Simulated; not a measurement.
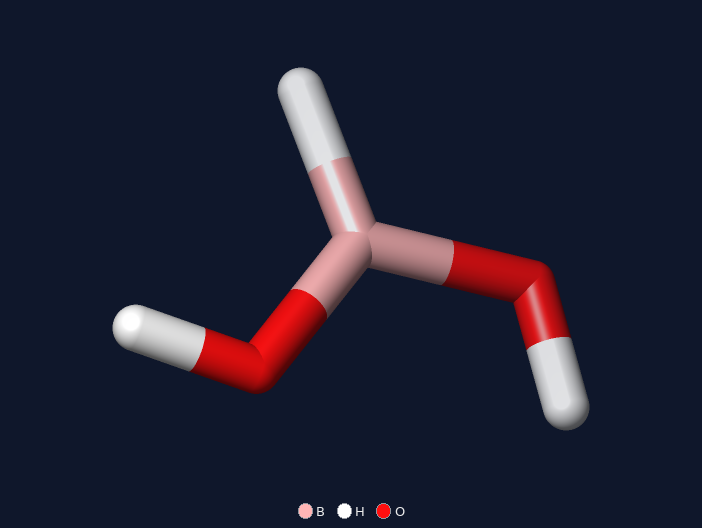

Simulated data, not a measurement (program: the program).

A stick model of a molecule. Every bond is drawn as one stick, whatever its order.

**Count the atoms of each element.**

BH3O2, 6 atoms: 1 boron, 3 hydrogen and 2 oxygen.

**How many sets of symmetry-equivalent atoms are there?**

6: 1 B, 1 H, 1 O, 1 O, 1 H, 1 H.

**How many bonds of each kind are drawn?**

2 O–H, 2 B–O, 1 B–H. Sticks follow a distance rule.

**What is the point group of this geometry?**

Cs.

Time and hardware: the PBE0-D4/def2-TZVP relaxation behind this (6 atoms in its input) took 8 s of wall time on 2 threads of Arm Neoverse V1. The host was shared, so the time is rough. The program was a development build.
